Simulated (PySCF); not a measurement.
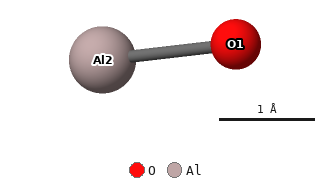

The input geometry (ball-and-stick view, seen at a tilt; atoms are numbered from 1 in the order of the input). Sticks mark near contacts. Bond lengths as drawn: Al–O 1.62 Å.

## Frequency calculation, with input and output: AlO

- system: AlO (oxoaluminum), multiplicity 2, SMILES [O]=[Al]
- method: HF/6-31G*, UHF (PySCF 2.14.0)

The run did not end well. The geometry comes from this level: PBE0-D4/def2-TZVP symmetrised. Figures and captions count atoms from 1; the log counts them from 0 in places.

## The input (input.py)
```python
# oxoaluminum
import numpy
from pyscf import gto, scf, symm
from pyscf.hessian import thermo
from pyscf.geomopt.geometric_solver import kernel as optimise

mol = gto.M(
    atom='geometry.xyz',
    spin=1,
    verbose=3,
    max_memory=1860,
    basis='6-31g*',
)

mf = scf.UHF(mol)
mf.conv_tol = 1e-10
converged, mol_eq = optimise(mf, maxsteps=80)
print('converged:', converged)
print(mol_eq.tostring())

mf.reset(mol_eq)
mol = mol_eq
mf.kernel()
e_final = mf.e_tot
print('E = %.10f Eh' % e_final)
hess = mf.Hessian().kernel()
modes = thermo.harmonic_analysis(mol, hess)
print('frequencies (1/cm)', numpy.round(modes['freq_wavenumber'], 1))
symm.geom.TOLERANCE = 1e-3  # for the symmetry number
th = thermo.thermo(mf, modes['freq_au'], 298.15, 101325)
thermo.dump_thermo(mol, th)
```

## File geometry.xyz
```
2

O      0.000000     0.000000    -0.809945
Al     0.000000     0.000000     0.809945
```

Command:
```bash
OMP_NUM_THREADS=1 python input.py
```

## Log
```
#|     Arguments passed to driver run_optimizer():      |#
customengine              <pyscf.geomopt.geometric_solver.PySCFEngine object>
maxiter                   80
----------------------------------------------------------
Custom engine selected.
Bonds will be generated from interatomic distances less than 1.20 times sum of covalent radii
6 internal coordinates being used (instead of 6 Cartesians)
Internal coordinate system (atoms numbered from 1):
Distance 1-2
Translation-X 1-2
Translation-Y 1-2
Translation-Z 1-2
Rotation-A 1-2
Rotation-B 1-2
Rotation-C 1-2
<class 'geometric.internal.Distance'> : 1
<class 'geometric.internal.TranslationX'> : 1
<class 'geometric.internal.TranslationY'> : 1
<class 'geometric.internal.TranslationZ'> : 1
<class 'geometric.internal.RotationA'> : 1
<class 'geometric.internal.RotationB'> : 1
<class 'geometric.internal.RotationC'> : 1
> ===== Optimization Info: ====
> Job type: Energy minimization
> Maximum number of optimization cycles: 80
> Initial / maximum trust radius (Angstrom): 0.100 / 0.300
> Convergence Criteria:
> Will converge when all 5 criteria are reached:
>  |Delta-E| < 1.00e-06
>  RMS-Grad  < 3.00e-04
>  Max-Grad  < 4.50e-04
>  RMS-Disp  < 1.20e-03
>  Max-Disp  < 1.80e-03
> === End Optimization Info ===

Geometry optimization cycle 1
Cartesian coordinates (Angstrom)
 Atom        New coordinates             dX        dY        dZ
   O   0.000000   0.000000  -0.809945    0.000000  0.000000  0.000000
  Al   0.000000   0.000000   0.809945    0.000000  0.000000  0.000000

WARN: Mole.unit (angstrom) is changed to Bohr

WARN: HOMO -0.246119187813067 >= LUMO -0.246119187813067

SCF not converged.
SCF energy = -316.702166334985 after 50 cycles  <S^2> = 0.77052737  2S+1 = 2.0204231
--------------- UHF_Scanner gradients ---------------
         x                y                z
0 O    -0.0000000000     0.0000000000    -0.0295612324
1 Al     0.0000000000    -0.0000000000     0.0295612324
----------------------------------------------
cycle 1: E = -316.702166335  dE = -316.702  norm(grad) = 0.0418059
RuntimeError: Nuclear gradients of <pyscf.scf.hf.UHF_Scanner object> not converged
```

## Outcome

| quantity | value |
| --- | --- |
| outcome | not converged |
| basis functions | 32 |
| hardware | 1 thread of Arm Neoverse V2, 24 GiB of memory available, shared host |
| wall time | 1.1 s |
| peak memory | 0.13 GiB |

## What went wrong

The run did not converge: “RuntimeError” Its last values are not results.
